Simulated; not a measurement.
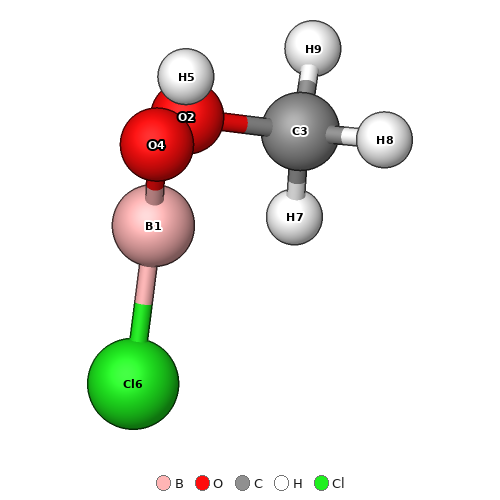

The system is the reacting system CH4BClO2 (fragments CH₄BClO₂ where the first distance is long, BClO + CH₄O where the second is long); the picture shows the reference structure. First axis: distance O2–H5 (bond that forms). Second axis: distance B1–O2 (bond that breaks). Relaxed at each point: all other coordinates. The grid has 9 × 9 points. Points are written as (first, second). All energies are given in kcal/mol relative to the lowest grid point. Energies and slopes of some neighbouring points disagree (a jump in structure or state, or too coarse a mesh). The reference is spin-restricted, so regions where a bond is pulled apart into radicals lie too high. These are results of RKS r2SCAN0-D4/def2-SVP, not measurements.

Its coordinates:

```xyz
9

B    -0.6074   -1.0759    0.8430
O    -0.5851    0.1137   -0.4374
C     0.6272    0.7503   -0.7584
O    -1.3858   -0.4267    1.6147
H    -1.2403    0.3802    0.6303
Cl    0.3280   -2.5077    0.6807
H     1.3097    0.0323   -1.2297
H     1.1212    1.1743    0.1279
H     0.4325    1.5594   -1.4711
```

Range: distance O2–H5 (bond that forms) from 0.873 to 2.673 Å; distance B1–O2 (bond that breaks) from 1.350 to 2.550 Å.

Predict the map.

Answer. The lowest grid point is at (2.396 Å, 1.350 Å). It lies at the edge of the scanned range, so the true minimum may lie outside. Some other grid points that lie below all their computed neighbours, which need not make them true minima: (1.007 Å, 1.562 Å) (47 kcal/mol higher). The highest grid point, (2.673 Å, 2.550 Å), lies 120 kcal/mol above the lowest.

| second ↓, first → | 0.873 | 1.007 | 1.191 | 1.401 | 1.630 | 1.873 | 2.129 | 2.396 | 2.673 |
| --- | --- | --- | --- | --- | --- | --- | --- | --- | --- |
| 2.550 | 59 | 54 | 73 | 97 | 110 | 116 | 119 | 120 | 120 |
| 2.366 | 58 | 54 | 72 | 93 | 102 | 105 | 106 | 106 | 106 |
| 2.188 | 57 | 53 | 71 | 87 | 91 | 91 | 90 | 89 | 89 |
| 2.017 | 56 | 51 | 69 | 78 | 77 | 74 | 72 | 71 | 71 |
| 1.855 | 54 | 49 | 65 | 67 | 61 | 56 | 53 | 52 | 52 |
| 1.702 | 53 | 47 | 59 | 54 | 44 | 38 | 34 | 32 | 33 |
| 1.562 | 53 | 47 | 54 | 42 | 29 | 21 | 17 | 15 | 16 |
| 1.439 | 58 | 51 | 52 | 34 | 20 | 11 | 5 | 4 | 5 |
| 1.350 | 66 | 60 | 54 | 34 | 18 | 7 | 2 | 0 | 2 |

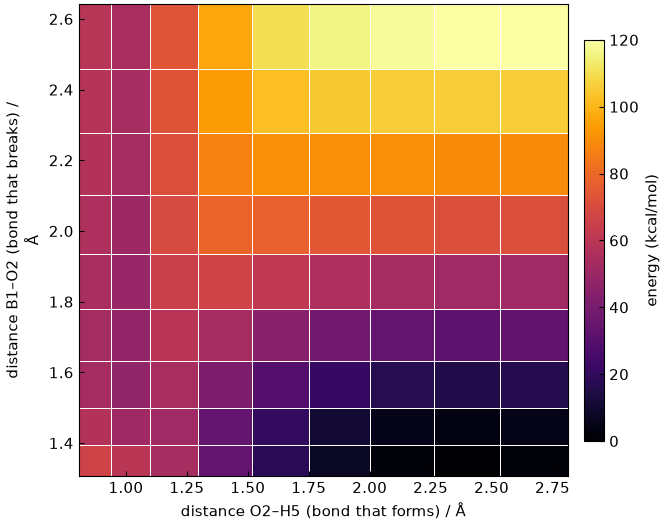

The picture shows one coloured cell a grid point.

Each point was launched as `dft run input.yaml --threads 1 --pin off --max-ram 2560MiB --backend cpu --events-out ev --progress --plain --runs-dir out`. Time for the 81 points that were run: 29 min on 1 thread of Intel(R) Xeon(R) 6975P-C (Granite Rapids), with other jobs on the host.
